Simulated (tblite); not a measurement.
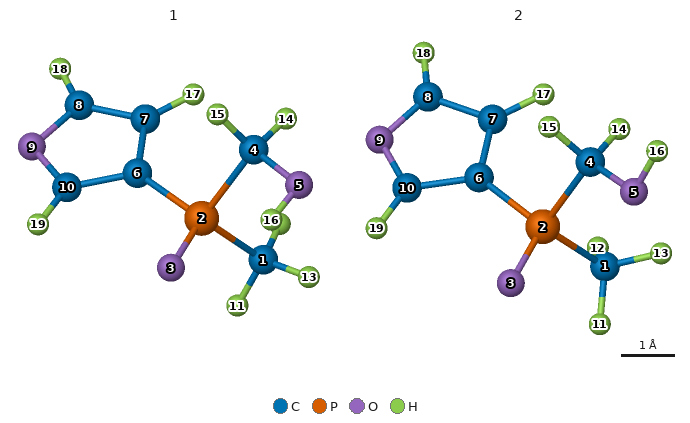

Two geometries of C₆H₉O₃P, drawn at one scale. One is the start of a relaxation, the other its converged end. Style: ball-and-stick. Shown from a free direction.

Computed with tblite, GFN2-xTB geometry optimisation, gas phase. 

Q: Which geometry has the lower energy?

A: Structure 1 is the relaxed one. The atom that moves furthest after the best rigid fit is H16 (1.52 Å). By element the largest moves are H 1.52 Å, O 0.37 Å, C 0.29 Å, P 0.19 Å. Near-neighbour distances that change, for instance: C1–H13 1.140 → 1.089 Å, C7–C8 1.405 → 1.358 Å, O5–H16 1.013 → 0.969 Å, C6–C7 1.388 → 1.422 Å. Bond angles that change, for instance: O9–C8–H18 130.6° → 117.3°, C7–C8–H18 122.7° → 131.9°, P2–C4–H14 105.6° → 112.5°. Groups turn about C4–O5 by about 130°, C1–P2 by about 40°. Over 110 geometry steps the energy falls by 19.0 kcal/mol. Cost: 0.95 s on 1 thread of Arm Neoverse V1 (shared host).
